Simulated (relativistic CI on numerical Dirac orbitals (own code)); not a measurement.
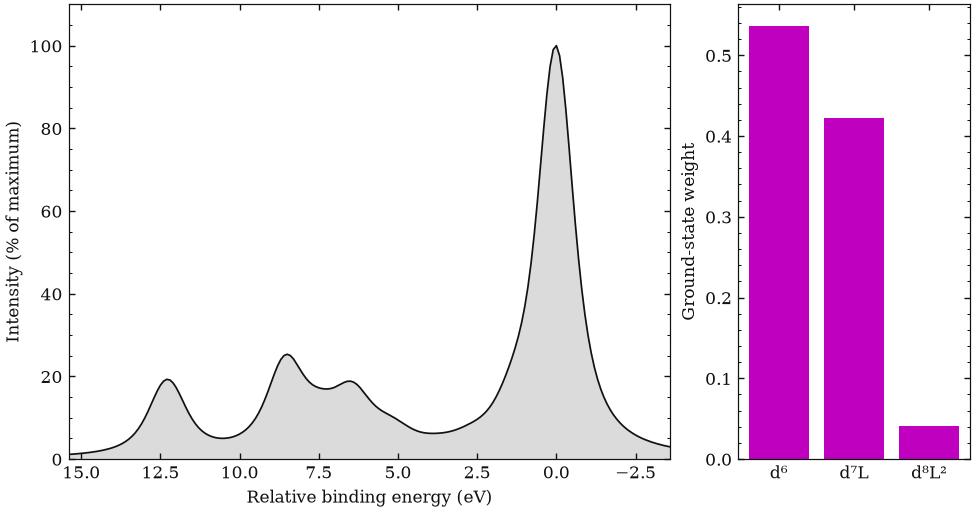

1s photoemission of nominal Ni⁴⁺ (d⁶) with Δ = 0.4, U_dd = 7.4, U_pd = 8.7, 10Dq = −0.4 (ligand 0), V(eg) = 1.3, V(t2g) = −2.21 eV, final-state hopping scaled by 0.8. Charge-transfer multiplet model of a cubic metal–ligand cluster, up to 2 ligand holes (L), atomic integrals computed for Dirac–Coulomb–Breit ions and scaled by 0.8, 300 K, Voigt broadening (Lorentzian 1.1 eV, Gaussian 0.6 eV). Energies are counted from the highest peak in the lower part of the range.

### Describe the spectrum and the ground state.

The main maxima lie at 0.0 eV (100), 6.5 eV (19), 8.5 eV (25) and 12.3 eV (19), heights in % of the largest. The ground state is 54 % d⁶, 42 % d⁷L and 4 % d⁸L², with 6.51 d electrons and S = 1.99.
